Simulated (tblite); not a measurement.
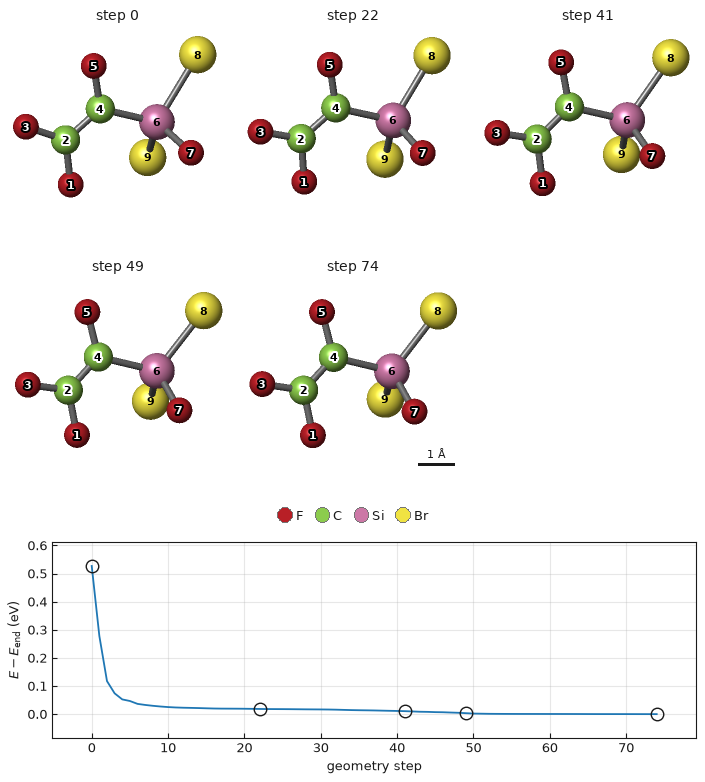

Frames of a relaxation of SiC2Br2F4, marked on the history of the run. A ball-and-stick model, seen at a tilt.

Level of theory: GFN2-xTB geometry optimisation, gas phase in tblite 0.8.0. 

> Describe the path.

The atom that moves furthest after the best rigid fit is F5 (0.56 Å). By element the largest moves are F 0.56 Å, Br 0.46 Å, C 0.18 Å, Si 0.12 Å. Near-neighbour distances that change, for instance: Si6–Br8 2.290 → 2.177 Å, Si6–F7 1.682 → 1.594 Å, Si6–Br9 2.255 → 2.182 Å, F1–C2 1.385 → 1.323 Å. Bond angles that change, for instance: F1–C2–F3 121.2° → 111.2°, F3–C2–C4 118.1° → 127.2°, Br8–Si6–Br9 105.5° → 112.0°. Among other motions, groups turn about C4–Si6 by about 30°. Over 74 geometry steps the energy falls by 0.527 eV. From step 0 to 22: F7 moves most (0.16 Å), energy −0.509 eV. From step 22 to 41: F5 moves most (0.24 Å), energy −0.008 eV. From step 41 to 49: F atoms move most (0.22 Å), energy −0.007 eV. From step 49 to 74: F1 moves most (0.10 Å), energy −0.003 eV.

```
step  E − E(0), eV
   0        0.0000
   1       -0.2491
   2       -0.4095
   3       -0.4530
   4       -0.4746
   5       -0.4803
   6       -0.4905
   7       -0.4943
   8       -0.4973
   9       -0.4998
  10       -0.5019
  13       -0.5048
  17       -0.5074
  20       -0.5078
  23       -0.5089
  27       -0.5096
  30       -0.5103
  34       -0.5126
  37       -0.5139
  40       -0.5157
  44       -0.5190
  47       -0.5213
  50       -0.5250
  54       -0.5262
  57       -0.5264
  61       -0.5265
  64       -0.5266
  67       -0.5268
  71       -0.5269
  74       -0.5270
```

Run time: the GFN2-xTB geometry optimisation behind this (9 atoms in its input) took 1 s on one thread of Arm Neoverse N1, with a peak memory of 0.18 GiB. The host was shared, so the time is rough.
